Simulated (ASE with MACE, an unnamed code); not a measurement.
# W in place of Co at several sites of (10-13) twin boundary in hcp Co with 11 % W, 8 of 8 solute atoms at the boundaries (70 atoms), part 2 of 4

Aim: make W in place of Co at several sites of (10-13) twin boundary in hcp Co with 11 % W, 8 of 8 solute atoms at the boundaries (70 atoms), relax each, and compare their energies.

unnamed code; Kohn-Sham DFT, PBE, PAW (set soft_2), plane waves.

The cell: 62 Co and 8 W. The cell is under 6 Å thick along one periodic direction. No spin–orbit coupling is included.

So far. Step 2 (Single point at the start): The r.m.s. force at the start is 0.13 eV/Å.

### Step 3. Relaxation

The atoms are relaxed in the fixed cell, aiming at the force tolerance of the input.

input.yaml

```yaml
crystal:
  lattice:
    - [8.59978, 0.0, 0.0]
    - [-2.22036, 4.53095, 0.0]
    - [0.0, 0.0, 20.79892]
  atoms:
    [... the 70 atom lines of step 2 ...]
magnetization:
  spin_polarized: true
kpoints:
  mp_grid: { grid: [2, 4, 1] }
hamiltonian:
  xc: pbe
scf:
  occupations: { method: fermi_dirac, width: 0.1 }
  lower_state_search: "off"
output:
  forces: true
relax:
  f_tol: 0.05
  max_steps: 150
```

Command:

```sh
$ dft run input.yaml --threads 6 --pin off --max-ram 102400MiB --backend cuda --events-out ev --progress --plain --runs-dir out
```

Numbers of over 12 decimals in the logs are rounded to 6 here.

What it wrote:

```text
[...]
GPU FFT provider: cuFFT
GPU libraries: cuBLAS 13.8.2, cuFFT 12.4.0, cuSOLVER 12.3.4
Crystal: 70 atoms, lattice volume = 810.434 Å³
Basis set: ecut = 420 eV, 15875 PW (Γ), exchange–correlation on 120×72×288 points (8 copies of the dense FFT grid, shifted against one another)
Bands: 763, of which v1, the nominal top of the filled ones, is band 583 counted from 1 (582 counted from 0)
Symmetry: 1 space group operations
[...]
k-points: 6 of 8 (time reversal used)
[...]
Starting moments: Σ|m| = 105.4 μB on 62 of 70 sites
[...]
GPU buffer pool allocated for 311040 grid points (all kernels)
[...]
SCF iter   1: F=—  HF=-401026.454147 eV  |F-HF|=—  |Δ(HF+E_count)|=         —  Δρ=2.95e-1 (↑1.06e-1 ↓2.95e-1)  dr2=7.64e3  dr2_m=8.74e1  M=65.634 μB ∫|m|=69.626 μB  β_m=0.30  ethr=3.10e-3  ⟨swp⟩=4.1  Hψ=26697  notcnv=0  defer=743
[...]
SCF iter  36: F=-400893.228080 eV  HF=-400893.228104 eV  |F-HF|=2.40e-5  |Δ(HF+E_count)|=   4.69e-5  Δρ=6.77e-5 (↑6.77e-5 ↓6.15e-5)  dr2=3.24e-5  dr2_m=2.85e-5  M=79.617 μB ∫|m|=91.746 μB  ethr=5.36e-9  ⟨swp⟩=2.0  Hψ=24524  notcnv=0
SCF 1 converged in 36 iterations: F = -400893.228080 eV  dr2 = 3.24e-5
[...]
relax step   1: F+E_penalty+E_count = -400893.22807981 eV  Δ(F+E_penalty+E_count) = +0.000e0 eV  max|allowed force component| = 4.801e-1 eV/Å  Δτ_max = 0.0000 Å  (36 SCF iters, dr2 threshold 6.25e-5 eV, accepted)
[... from here on, the SCF cycles and remarks between the steps are left out ...]
relax step   2: F+E_penalty+E_count = -400893.36162974 eV  Δ(F+E_penalty+E_count) = -1.335e-1 eV  max|allowed force component| = 2.491e-1 eV/Å  Δτ_max = 0.0343 Å  (18 SCF iters, dr2 threshold 1.44e-5 eV, accepted)
relax step   3: F+E_penalty+E_count = -400893.61736475 eV  Δ(F+E_penalty+E_count) = -2.557e-1 eV  max|allowed force component| = 3.461e-1 eV/Å  Δτ_max = 0.2000 Å  (31 SCF iters, dr2 threshold 3.88e-6 eV, accepted)
relax step   4: F+E_penalty+E_count = -400893.82830219 eV  Δ(F+E_penalty+E_count) = -2.109e-1 eV  max|allowed force component| = 6.896e-1 eV/Å  Δτ_max = 0.1919 Å  (27 SCF iters, dr2 threshold 3.22e-5 eV, accepted)
relax step   5: F+E_penalty+E_count = -400894.12254979 eV  Δ(F+E_penalty+E_count) = -2.942e-1 eV  max|allowed force component| = 5.910e-1 eV/Å  Δτ_max = 0.1943 Å  (23 SCF iters, dr2 threshold 1.00e-4 eV, accepted)
relax step   6: F+E_penalty+E_count = -400894.46123477 eV  Δ(F+E_penalty+E_count) = -3.387e-1 eV  max|allowed force component| = 2.411e-1 eV/Å  Δτ_max = 0.1886 Å  (19 SCF iters, dr2 threshold 1.00e-4 eV, accepted)
relax step   7: F+E_penalty+E_count = -400894.49307353 eV  Δ(F+E_penalty+E_count) = -3.184e-2 eV  max|allowed force component| = 7.524e-2 eV/Å  Δτ_max = 0.0663 Å  (21 SCF iters, dr2 threshold 9.67e-6 eV, accepted)
relax step   8: F+E_penalty+E_count = -400894.49747069 eV  Δ(F+E_penalty+E_count) = -4.397e-3 eV  max|allowed force component| = 6.222e-2 eV/Å  Δτ_max = 0.0292 Å  (29 SCF iters, accepted)
relax step   9: F+E_penalty+E_count = -400894.49867770 eV  Δ(F+E_penalty+E_count) = -1.207e-3 eV  max|allowed force component| = 1.469e-2 eV/Å  Δτ_max = 0.0197 Å  (27 SCF iters, accepted)
SCF converged after 27 iterations
Magnetization: 78.5853 μB (622.2927 up, 543.7073 down)
Absolute magnetization: 91.0585 μB (∫|ρ↑−ρ↓|, with the PAW one-centre terms)
[...]
Per-site moments (μB) at R_I (Å): [(0.736687, 0.965322), (-0.263519, 1.027649), (0.793024, 1.023501), (1.154414, 1.013090), (0.939321, 0.988448), [...]
Free energy (F): -400894.498678 eV
[...]
Internal energy: -400892.034540 eV  (E = F + TS)
E sigma→0 (E₀):  -400893.266609 eV
Entropy (-TS):   -2.464138 eV (-35.202 meV/atom)
Fermi energy:    18.970229 eV
[...]
--- Forces (eV/Å), atoms counted from 1 ---
  atom   1  Co     0.00591252     0.01468780    -0.00425479
  atom   2  W     -0.00107100     0.00330466    -0.00556072
  atom   3  Co     0.00557755    -0.00620337    -0.00159651
  atom   4  Co     0.00185814    -0.00180383    -0.00359308
  atom   5  Co    -0.00235950     0.00364982     0.00041158
  atom   6  Co     0.00252169    -0.00052478    -0.00221296
  atom   7  Co     0.00123853    -0.00144773     0.00092404
  atom   8  Co     0.00081993     0.00050055    -0.00024471
  atom   9  Co    -0.00207439    -0.00116235     0.00124262
  atom  10  Co     0.00008630    -0.00005264    -0.00131974
  atom  11  Co     0.00148729     0.00084294     0.00053950
  atom  12  Co    -0.00072357    -0.00028116     0.00104226
  atom  13  Co     0.00000516     0.00015464     0.00053882
  atom  14  Co    -0.00046929     0.00030245     0.00116839
[...]
atom  69  Co     0.00012024     0.00360195    -0.00237412
  atom  70  W     -0.00616123    -0.00105600     0.00068902
  max |Σ_I F_I| component: 4.73e-5 eV/Å
--- Relaxed structure (9 steps of the walk, 9 accepted, 0 SCFs on fresh bases) ---
  F+E_penalty+E_count = -400894.49867770 eV   max|allowed force component| = 1.469e-2 eV/Å
  atoms:
    - { symbol: Co, position: [0.222989, 0.310576, 1.004925] }
    - { symbol: W, position: [0.915337, 0.077758, 0.049654] }
    - { symbol: Co, position: [0.475708, 0.240208, 0.053595] }
    - { symbol: Co, position: [0.167216, 0.023636, 0.107490] }
[...]
- { symbol: W, position: [0.124094, 0.984848, 0.547199] }
```

Run time: 66 s. Hardware: 1 × NVIDIA H100 80GB HBM3 with 6 threads of AMD EPYC 7R13 (Zen 3), shared host; peak memory 1.7 GiB.

That memory is the host's; the program planned 29.6 GiB on the GPU.

The relaxation converged after 9 steps, 1.27 eV below its start, with a largest force component of 0.015 eV/Å.

### Step 4. Single point at the relaxed geometry

One more single point at the end of the walk gives the fuller output and checks the residual forces.

input.yaml

```yaml
crystal:
  lattice:
    - [8.59978, 0.0, 0.0]
    - [-2.22036, 4.53095, 0.0]
    - [0.0, 0.0, 20.79892]
  atoms:
    - { symbol: Co, position: [0.22299, 0.31058, 0.00493], spin: 1.7 }
    - { symbol: W, position: [0.91534, 0.07776, 0.04965] }
    - { symbol: Co, position: [0.47571, 0.24021, 0.0536], spin: 1.7 }
    - { symbol: Co, position: [0.16722, 0.02364, 0.10749], spin: 1.7 }
    - { symbol: Co, position: [0.70492, 0.17356, 0.11747], spin: 1.7 }
    - { symbol: Co, position: [0.40906, 0.95129, 0.16096], spin: 1.7 }
    [... 58 atom lines left out ...]
    - { symbol: Co, position: [0.1371, 0.99739, 0.67483], spin: 1.7 }
    - { symbol: Co, position: [0.68597, 0.65974, 0.67098], spin: 1.7 }
    - { symbol: Co, position: [0.36102, 0.91093, 0.61047], spin: 1.7 }
    - { symbol: Co, position: [0.90512, 0.07142, 0.61439], spin: 1.7 }
    - { symbol: Co, position: [0.67447, 0.65561, 0.55299], spin: 1.7 }
    - { symbol: W, position: [0.12409, 0.98485, 0.5472] }
magnetization:
  spin_polarized: true
kpoints:
  mp_grid: { grid: [2, 4, 1] }
hamiltonian:
  xc: pbe
scf:
  occupations: { method: fermi_dirac, width: 0.1 }
  lower_state_search: "off"
output:
  forces: true
  stress: true
  populations: true
  dos:
    method: { smearing: { sigma: 0.08 } }
    de: 0.1
    projected:
      site_lists:
        Co: [Co]
        W: [W]
        lower_grain: [0, 1, 2, 3, 4, 5, 6, 7, 8, 9, 10, 11, 12, 13, 14, 15, 16, 17, 18, 35, 36, 37, 38, 39, 40, 41, 42, 43, 44, 45, 46, 47, 48, 49, 50, 51, 52, 53]
        upper_grain: [19, 20, 21, 22, 23, 24, 25, 26, 27, 28, 29, 30, 31, 32, 33, 34, 54, 55, 56, 57, 58, 59, 60, 61, 62, 63, 64, 65, 66, 67, 68, 69]
  eigenvalues: true
  write_density: true
  write_potential: true
  volumetric_format: npy
```

What it wrote:

```text
[...]
GPU FFT provider: cuFFT
GPU libraries: cuBLAS 13.8.2, cuFFT 12.4.0, cuSOLVER 12.3.4
Crystal: 70 atoms, lattice volume = 810.434 Å³
Basis set: ecut = 420 eV, 15875 PW (Γ), exchange–correlation on 120×72×288 points (8 copies of the dense FFT grid, shifted against one another)
Bands: 763, of which v1, the nominal top of the filled ones, is band 583 counted from 1 (582 counted from 0)
Symmetry: 1 space group operations
[...]
k-points: 6 of 8 (time reversal used)
[...]
Starting moments: Σ|m| = 105.4 μB on 62 of 70 sites
[...]
GPU buffer pool allocated for 311040 grid points (all kernels)
[...]
SCF iter   1: F=—  HF=-401032.195974 eV  |F-HF|=—  |Δ(HF+E_count)|=         —  Δρ=2.99e-1 (↑1.09e-1 ↓2.99e-1)  dr2=7.79e3  dr2_m=8.84e1  M=65.138 μB ∫|m|=68.944 μB  β_m=0.30  ethr=3.10e-3  ⟨swp⟩=4.0  Hψ=26737  notcnv=0  defer=728
[...]
SCF iter  53: F=-400894.498676 eV  HF=-400894.498676 eV  |F-HF|=2.55e-8  |Δ(HF+E_count)|=   2.66e-7  Δρ=1.72e-6 (↑1.02e-6 ↓1.72e-6)  dr2=2.99e-8  dr2_m=9.15e-9  M=78.585 μB ∫|m|=91.031 μB  ethr=8.58e-12  ⟨swp⟩=12.7  Hψ=66756  notcnv=0
SCF 1 converged in 53 iterations: F = -400894.498676 eV  dr2 = 2.99e-8
[...]
SCF converged after 53 iterations
Magnetization: 78.5849 μB (622.2925 up, 543.7075 down)
Absolute magnetization: 91.0581 μB (∫|ρ↑−ρ↓|, with the PAW one-centre terms)
[...]
Per-site moments (μB) at R_I (Å): [(0.736578, 0.965324), (-0.263494, 1.027601), (0.793102, 1.023506), (1.154330, 1.013067), (0.939358, 0.988446), [...]
Free energy (F): -400894.498676 eV
[...]
Internal energy: -400892.034530 eV  (E = F + TS)
E sigma→0 (E₀):  -400893.266603 eV
Entropy (-TS):   -2.464146 eV (-35.202 meV/atom)
Fermi energy:    18.970234 eV
[...]
--- Forces (eV/Å), atoms counted from 1 ---
  atom   1  Co     0.00608836     0.01486437    -0.00474577
  atom   2  W     -0.00155918     0.00323130    -0.00487358
  atom   3  Co     0.00535410    -0.00617647    -0.00236553
  atom   4  Co     0.00148663    -0.00181918    -0.00346421
  atom   5  Co    -0.00189715     0.00370153     0.00054298
  atom   6  Co     0.00252688    -0.00053622    -0.00134681
  atom   7  Co     0.00120488    -0.00142919     0.00095910
  atom   8  Co     0.00030236     0.00047232    -0.00084378
  atom   9  Co    -0.00196066    -0.00115883     0.00139270
  atom  10  Co    -0.00008707    -0.00011313    -0.00077900
  atom  11  Co     0.00175456     0.00059258     0.00058737
  atom  12  Co    -0.00121981    -0.00023252     0.00192915
  atom  13  Co     0.00016923     0.00033106    -0.00016283
  atom  14  Co    -0.00054202     0.00025942     0.00142108
[...]
atom  69  Co     0.00024713     0.00357275    -0.00296760
  atom  70  W     -0.00574975    -0.00127337     0.00030468
  max |Σ_I F_I| component: 6.25e-5 eV/Å
--- Stress (GPa, compression-positive) ---
       -2.281231      -0.395960      -2.718469
       -0.395960      -1.484824      -1.619984
       -2.718469      -1.619984      -0.017234
  P = ⅓ Tr σ = -1.2611 GPa (-12.611 kbar)
--- Band table (eV; the first three rows and the last of 12) ---
[...]
--- Löwdin populations: 70 sites ---
  site symbol       q [e]    m [muB]
     0     Co     16.7770     0.7310
     1      W     13.9475    -0.4386
     2     Co     16.7733     0.7830
[...]
69      W     13.9790    -0.3592
  spilling = 0.012111 (of n_electrons = 1166.000000)
```

Wall time 20 s (1 × NVIDIA H100 80GB HBM3 with 6 threads); peak memory 2.5 GiB; 66 s of CPU time.

That memory is the host's; the program planned 33.2 GiB on the GPU.

The run gave:

```
free energy                             : -400894.4987 eV
free energy per atom                    : -5727.0643 eV/atom
SCF cycles                              : 53
pressure                                : -1.261 GPa
r.m.s. force component                  : 0.00297 eV/Å
longest force                           : 0.01675 eV/Å
Fermi energy                            : 18.97 eV
levels partly filled by over 2 per cent : 353
total moment                            : 78.58 μB
absolute moment                         : 91.06 μB
spilling of the projection              : 0.01211
```

### Step 5. W on a site of Co, site Co1

The site has 11 bonded neighbours (Co7W4) at 2.54 Å on average, in the lower grain. The change is made in the relaxed cell and the atoms are relaxed again, with spin allowed.

input.yaml, the sections that differ from step 4:

```yaml
crystal:
  lattice:
    - [8.59978, 0.0, 0.0]
    - [-2.22036, 4.53095, 0.0]
    - [0.0, 0.0, 20.79892]
  atoms:
    - { symbol: W, position: [0.22299, 0.31058, 0.00493], spin: 1.7 }
    - { symbol: W, position: [0.91534, 0.07776, 0.04965] }
    - { symbol: Co, position: [0.47571, 0.24021, 0.0536], spin: 1.7 }
    - { symbol: Co, position: [0.16722, 0.02364, 0.10749], spin: 1.7 }
    [... atom lines 5 to 70 left out ...]
output:
  forces: true
  eigenvalues: true
relax:
  f_tol: 0.05
  max_steps: 90
# magnetization, kpoints, hamiltonian, scf: as in step 4
```

What it wrote:

```text
[...]
GPU FFT provider: cuFFT
GPU libraries: cuBLAS 13.8.2, cuFFT 12.4.0, cuSOLVER 12.3.4
Crystal: 70 atoms, lattice volume = 810.434 Å³
Basis set: ecut = 420 eV, 15875 PW (Γ), exchange–correlation on 120×72×288 points (8 copies of the dense FFT grid, shifted against one another)
Bands: 762, of which v1, the nominal top of the filled ones, is band 582 counted from 1 (581 counted from 0)
Symmetry: 1 space group operations
[...]
k-points: 6 of 8 (time reversal used)
[...]
Starting moments: Σ|m| = 105.4 μB on 62 of 70 sites
[...]
GPU buffer pool allocated for 311040 grid points (all kernels)
[...]
SCF iter   1: F=—  HF=-406242.588952 eV  |F-HF|=—  |Δ(HF+E_count)|=         —  Δρ=2.15e-1 (↑8.73e-2 ↓2.15e-1)  dr2=4.04e3  dr2_m=4.84e1  M=63.921 μB ∫|m|=69.365 μB  β_m=0.30  ethr=3.10e-3  ⟨swp⟩=4.1  Hψ=26672  notcnv=0  defer=745
[...]
SCF iter   3: F=—  HF=-406182.636788 eV  |F-HF|=—  |Δ(HF+E_count)|=    3.26e1  Δρ=1.69e-1 (↑1.00e-1 ↓1.69e-1)  dr2=2.69e3  dr2_m=1.59e1  M=63.646 μB ∫|m|=71.384 μB  β_m=0.30  ethr=3.10e-3  ⟨swp⟩=3.0  Hψ=19084  notcnv=0  defer=1149
[...]
SCF iter  11: F=—  HF=-406151.559290 eV  |F-HF|=—  |Δ(HF+E_count)|=   1.62e-1  Δρ=1.55e-2 (↑1.55e-2 ↓1.40e-2)  dr2=2.55e0  dr2_m=1.32e0  M=76.432 μB ∫|m|=87.496 μB  β_m=0.30  ethr=1.44e-4  ⟨swp⟩=1.9  Hψ=9041  notcnv=0  defer=1097
[...]
SCF iter  13: F=—  HF=-406152.368520 eV  |F-HF|=—  |Δ(HF+E_count)|=   6.18e-1  Δρ=3.41e-2 (↑2.30e-2 ↓3.41e-2)  dr2=2.83e1  dr2_m=8.84e-1  M=76.537 μB ∫|m|=88.019 μB  β_m=0.06  ethr=1.44e-4  ⟨swp⟩=2.5  Hψ=16105  notcnv=0  defer=1097  recentre
[...]
SCF iter  33: F=—  HF=-406151.824850 eV  |F-HF|=—  |Δ(HF+E_count)|=   6.08e-6  Δρ=7.09e-5 (↑6.07e-5 ↓7.09e-5)  dr2=7.18e-5  dr2_m=1.47e-5  M=77.055 μB ∫|m|=89.099 μB  β_m=0.22  ethr=2.27e-8  ⟨swp⟩=1.0  Hψ=8050  notcnv=0  defer=1094
SCF iter  34: F=-406151.824836 eV  HF=-406151.824852 eV  |F-HF|=1.65e-5  |Δ(HF+E_count)|=   1.90e-6  Δρ=4.82e-5 (↑4.82e-5 ↓4.65e-5)  dr2=2.50e-5  dr2_m=1.03e-5  M=77.053 μB ∫|m|=89.096 μB  ethr=5.37e-9  ⟨swp⟩=9.5  Hψ=33637  notcnv=0
SCF 1 converged in 34 iterations: F = -406151.824836 eV  dr2 = 2.50e-5
[...]
relax step   1: F+E_penalty+E_count = -406151.82483567 eV  Δ(F+E_penalty+E_count) = +0.000e0 eV  max|allowed force component| = 1.642e0 eV/Å  Δτ_max = 0.0000 Å  (34 SCF iters, dr2 threshold 6.25e-5 eV, accepted)
[... from here on, the SCF cycles and remarks between the steps are left out ...]
relax step   2: F+E_penalty+E_count = -406152.30256358 eV  Δ(F+E_penalty+E_count) = -4.777e-1 eV  max|allowed force component| = 5.841e-1 eV/Å  Δτ_max = 0.1274 Å  (21 SCF iters, dr2 threshold 1.00e-4 eV, accepted)
relax step   3: F+E_penalty+E_count = -406152.52534192 eV  Δ(F+E_penalty+E_count) = -2.228e-1 eV  max|allowed force component| = 4.031e-1 eV/Å  Δτ_max = 0.2000 Å  (25 SCF iters, dr2 threshold 2.13e-5 eV, accepted)
relax step   4: F+E_penalty+E_count = -406152.66516402 eV  Δ(F+E_penalty+E_count) = -1.398e-1 eV  max|allowed force component| = 3.761e-1 eV/Å  Δτ_max = 0.2000 Å  (23 SCF iters, dr2 threshold 2.06e-5 eV, accepted)
relax step   5: F+E_penalty+E_count = -406152.78678106 eV  Δ(F+E_penalty+E_count) = -1.216e-1 eV  max|allowed force component| = 2.932e-1 eV/Å  Δτ_max = 0.1946 Å  (24 SCF iters, dr2 threshold 6.74e-5 eV, accepted)
relax step   6: F+E_penalty+E_count = -406152.95753978 eV  Δ(F+E_penalty+E_count) = -1.708e-1 eV  max|allowed force component| = 5.226e-1 eV/Å  Δτ_max = 0.2000 Å  (23 SCF iters, dr2 threshold 5.23e-5 eV, accepted)
relax step   7: F+E_penalty+E_count = -406153.14140263 eV  Δ(F+E_penalty+E_count) = -1.839e-1 eV  max|allowed force component| = 4.854e-1 eV/Å  Δτ_max = 0.1988 Å  (22 SCF iters, dr2 threshold 1.00e-4 eV, accepted)
relax step   8: F+E_penalty+E_count = -406153.25259314 eV  Δ(F+E_penalty+E_count) = -1.112e-1 eV  max|allowed force component| = 2.811e-1 eV/Å  Δτ_max = 0.1926 Å  (21 SCF iters, dr2 threshold 1.00e-4 eV, accepted)
relax step   9: F+E_penalty+E_count = -406153.32436062 eV  Δ(F+E_penalty+E_count) = -7.177e-2 eV  max|allowed force component| = 2.068e-1 eV/Å  Δτ_max = 0.2000 Å  (22 SCF iters, dr2 threshold 2.65e-5 eV, accepted)
relax step  10: F+E_penalty+E_count = -406153.34305123 eV  Δ(F+E_penalty+E_count) = -1.869e-2 eV  max|allowed force component| = 1.030e-1 eV/Å  Δτ_max = 0.1191 Å  (22 SCF iters, dr2 threshold 1.43e-5 eV, accepted)
relax step  11: F+E_penalty+E_count = -406153.34633229 eV  Δ(F+E_penalty+E_count) = -3.281e-3 eV  max|allowed force component| = 5.677e-2 eV/Å  Δτ_max = 0.0227 Å  (21 SCF iters, dr2 threshold 2.63e-6 eV, accepted)
relax step  12: F+E_penalty+E_count = -406153.34767080 eV  Δ(F+E_penalty+E_count) = -1.339e-3 eV  max|allowed force component| = 2.213e-2 eV/Å  Δτ_max = 0.0141 Å  (27 SCF iters, accepted)
SCF converged after 27 iterations
Magnetization: 77.4380 μB (620.2190 up, 542.7810 down)
Absolute magnetization: 89.4168 μB (∫|ρ↑−ρ↓|, with the PAW one-centre terms)
[...]
Per-site moments (μB) at R_I (Å): [(-0.041104, 0.972032), (-0.214222, 1.023205), (0.583090, 1.021747), (1.008136, 0.968896), (1.100076, 0.997897), [...]
Free energy (F): -406153.347671 eV
[...]
Internal energy: -406150.851532 eV  (E = F + TS)
E sigma→0 (E₀):  -406152.099602 eV
Entropy (-TS):   -2.496138 eV (-35.659 meV/atom)
Fermi energy:    19.197342 eV
[...]
Σ components = -406153.347671   (vs F -406153.347671, Δ=0.00e0)
--- Forces (eV/Å), atoms counted from 1 ---
  atom   1  W     -0.00411713    -0.01223591    -0.01297505
  atom   2  W     -0.00035925     0.00135556     0.00742624
  atom   3  Co    -0.00809367    -0.01344066     0.00676807
  atom   4  Co    -0.00911375    -0.00619267     0.00700865
[...]
atom  70  W     -0.00199800    -0.00238629     0.00155002
  max |Σ_I F_I| component: 4.63e-5 eV/Å
--- Band table (eV; the first three rows and the last of 12) ---
[...]
--- Relaxed structure (12 steps of the walk, 12 accepted, 0 SCFs on fresh bases) ---
  F+E_penalty+E_count = -406153.34767080 eV   max|allowed force component| = 2.213e-2 eV/Å
  atoms:
    - { symbol: W, position: [0.256689, 0.331616, -0.013221] }
    - { symbol: W, position: [0.926108, 0.077583, 0.049940] }
    - { symbol: Co, position: [0.486849, 0.256459, 0.061279] }
    - { symbol: Co, position: [0.192088, 0.052628, 0.110781] }
[...]
- { symbol: W, position: [0.122861, 0.983983, 0.547470] }
```

Wall time 97 s (1 × NVIDIA H100 80GB HBM3 with 6 threads); peak memory 2.4 GiB.

That memory is the host's; the program planned 33.2 GiB on the GPU.

The relaxation converged after 12 steps, 1.52 eV below its start, with a largest force component of 0.022 eV/Å.

Local excerpt of 13 atoms (numbers count through the whole input) about the W atom, after relaxation; x, y, z are measured from there.

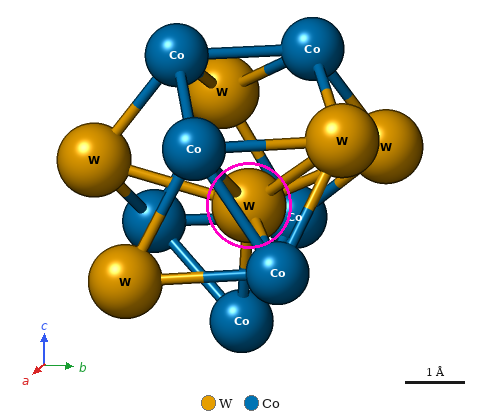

The atoms of the table, within 3.0 Å (arrows a, b, c point along x, y, z); some may hide others; the central atom is ringed.

```
atom      x      y      z  distance (Å)  bonds  moment (μB)
  W1   0.00   0.00   0.00          0.00     12        -0.04
Co22  -0.64  -0.32  -2.25          2.36     10         1.32
Co21   2.16   1.15  -0.52          2.51     11         0.75
 Co3   2.15  -0.34   1.55          2.67     12         0.58
 W36   0.30  -2.66   0.67          2.76     13        -0.09
 W36  -1.92   1.87   0.67          2.76     13        -0.09
 W38   1.09   1.98   1.60          2.77     11        -0.10
Co20  -2.66   0.04  -0.91          2.82     11         1.14
  W2  -2.28  -1.15   1.31          2.87     12        -0.21
 Co4   0.06  -1.26   2.58          2.87     11         1.01
Co55  -1.66  -2.17  -0.89          2.88     12         1.02
Co39  -0.98   0.84   2.58          2.88     11         0.63
 W56   2.56  -1.44  -0.77          3.04     12        -0.18
```

The column of bonds counts only the pairs Co-Co within 3.18 Å, Co-W within 3.18 Å, W-W within 3.18 Å; other neighbours, such as metal atoms beside each other in a compound, aren't counted, and periodic images can show an atom twice.

The largest move is 1.05 Å, by Co37.

(Part 2 of 4 ends here.)

[Logs are printed without paths, hosts, clocks, repeated set-up lines and the standing remarks that a program may print on its own settings, such as how far it seeks lower states.]

[Hosts, paths, dates, database ids (printed as entryN), source tags and the programs' standing remarks are cut or masked in the printed files.]
